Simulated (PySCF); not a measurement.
## C$_{2}$H$_{8}$N$_{3}$PSi: NMR shielding calculation

System: C$_{2}$H$_{8}$N$_{3}$PSi, SMILES C=N[Si](N)(P)N=C.
Method: GIAO BHandHLYP/pcSseg-1 NMR shielding, non-relativistic, gas phase (PySCF 2.14.0).

The geometry comes from this level: GFN2-xTB. Figures and captions count atoms from 1; the log counts them from 0 in places.

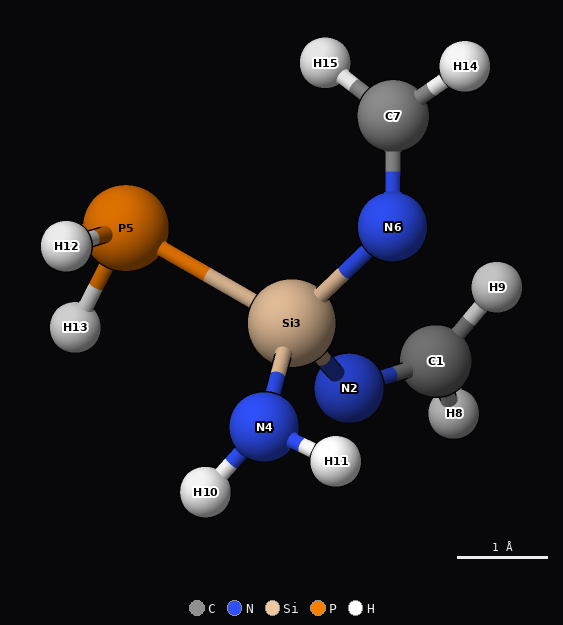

The structure (ball-and-stick view, seen at a tilt; atoms are numbered from 1 in the order of the input).

Input:
```
{"job": {"kind": "nmr", "xc": "BHandHLYP", "basis": "pcSseg-1", "pop": false}, "charge": 0, "multiplicity": 1}
C      2.435613     0.514525     0.200678
N      1.603129    -0.409982     0.097856
Si    -0.134527    -0.406093     0.123336
N     -0.767620    -1.624119     1.167291
P     -0.731981    -0.692623    -2.033616
N     -0.788047     1.061712     0.796194
C     -1.254274     2.031203     0.163632
H      3.494473     0.282167     0.116855
H      2.184168     1.563964     0.376315
H     -0.536457    -2.580986     0.956876
H     -0.679307    -1.460286     2.157479
H     -1.878043    -1.396947    -1.716424
H      0.002164    -1.848170    -2.208446
H     -1.574435     2.916569     0.706284
H     -1.379268     2.057056    -0.926222
```

The first line tells a small driver script what to run in PySCF; the rest is the geometry in Å.

Run on 1 CPU thread, shared host.

Command:
```bash
OMP_NUM_THREADS=1 python <driver script> task.json out
```

What the program printed:
```
coarse grid: 13568 points
cycle   1  E = -875.8269861697  dE =  8.861e-01  |g| = 5.999e-01  |ddm| = 3.499e+00
cycle   2  E = -875.8019270057  dE =  2.506e-02  |g| = 7.296e-01  |ddm| = 9.357e-01
cycle   3  E = -875.9134431226  dE = -1.115e-01  |g| = 7.820e-02  |ddm| = 5.642e-01
cycle   4  E = -875.9146867087  dE = -1.244e-03  |g| = 4.395e-02  |ddm| = 9.869e-02
cycle   5  E = -875.9151108274  dE = -4.241e-04  |g| = 7.696e-03  |ddm| = 4.212e-02
cycle   6  E = -875.9151261910  dE = -1.536e-05  |g| = 3.048e-03  |ddm| = 1.039e-02
cycle   7  E = -875.9151284838  dE = -2.293e-06  |g| = 9.060e-04  |ddm| = 3.599e-03
final grid: 122224 points
cycle   8  E = -875.9424923636  dE = -1.149e-05  |g| = 2.710e-03  |ddm| = 9.344e-03
cycle   9  E = -875.9424929691  dE = -6.055e-07  |g| = 2.223e-03  |ddm| = 4.222e-03
cycle  10  E = -875.9424940042  dE = -1.035e-06  |g| = 2.927e-04  |ddm| = 1.652e-03
cycle  11  E = -875.9424940201  dE = -1.588e-08  |g| = 1.132e-04  |ddm| = 3.007e-04
cycle  12  E = -875.9424940230  dE = -2.927e-09  |g| = 4.590e-05  |ddm| = 1.180e-04
cycle  13  E = -875.9424940235  dE = -4.652e-10  |g| = 1.091e-05  |ddm| = 4.886e-05
```

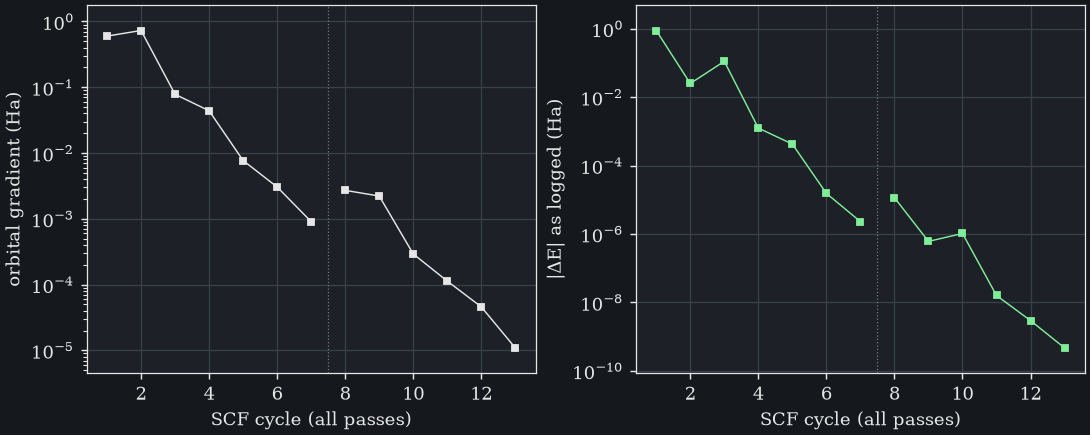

Convergence of the self-consistent field: orbital gradient and size of the energy change against the SCF cycle. The dotted line marks the change from a coarse to the final integration grid. The first 7 cycles use a coarse grid, the final grid takes over at cycle 8, and the field converges after 13 cycles in all.

```
converged SCF energy = -875.9424940235

GIAO shielding tensors (ppm)
atom      isotropic    diamagn.    paramagn.     s11        s22        s33       span
  0 C       17.228     252.393    -235.165    -81.976     -0.553    134.212    216.188
  1 N     -171.219     335.321    -506.540   -559.325   -207.068    252.735    812.060
  2 Si     373.552     882.173    -508.621    314.854    379.777    426.027    111.173
  3 N      234.860     319.294     -84.434    207.928    239.441    257.211     49.283
  4 P      620.953     969.164    -348.211    541.995    616.936    703.929    161.934
  5 N     -163.399     335.029    -498.427   -577.868   -192.945    280.617    858.486
  6 C       12.811     253.242    -240.431    -92.366      0.119    130.681    223.048
  7 H       23.700      28.362      -4.662     22.008     23.461     25.631      3.623
  8 H       24.024      31.790      -7.766     22.023     22.466     27.583      5.559
  9 H       30.768      31.600      -0.832     23.851     27.442     41.011     17.160
 10 H       30.368      31.583      -1.215     23.291     25.789     42.024     18.733
 11 H       31.138      31.629      -0.491     25.993     27.985     39.436     13.443
 12 H       30.904      31.890      -0.986     26.339     27.876     38.497     12.158
 13 H       23.455      28.817      -5.362     21.917     23.347     25.103      3.186
 14 H       23.460      31.602      -8.141     21.351     22.209     26.821      5.470
```

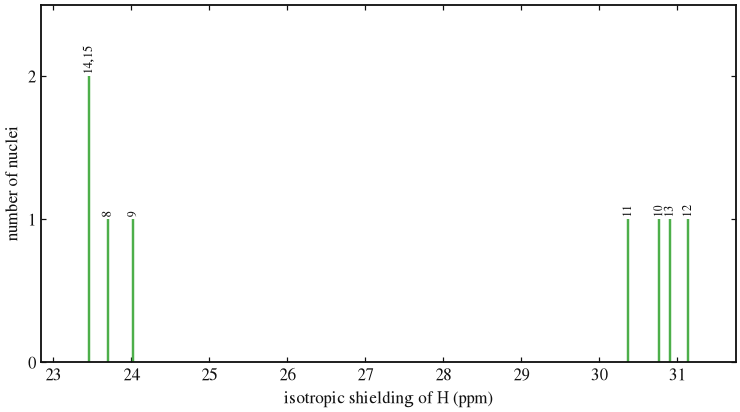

Isotropic shieldings of the hydrogen nuclei in this fixed geometry, labelled by atom number; shielding grows to the right, so chemical shift grows to the left. The least shielded is H14 (23.5 ppm), the most shielded H12 (31.1 ppm).

Summary:

```csv
quantity,value
outcome,converged
total energy,−875.942494 hartree
HOMO,−7.96 eV
LUMO,0.37 eV
dipole moment,1.23 D
"isotropic shielding, C",12.8 to 17.2 ppm
"isotropic shielding, N",−171.2 to 234.9 ppm
"isotropic shielding, Si",373.6 ppm
"isotropic shielding, P",621.0 ppm
"isotropic shielding, H",23.5 to 31.1 ppm
wall time,19 s
peak memory,0.8 GiB
```

Hardware: one thread of Arm Neoverse V1. The machine was shared with other jobs.
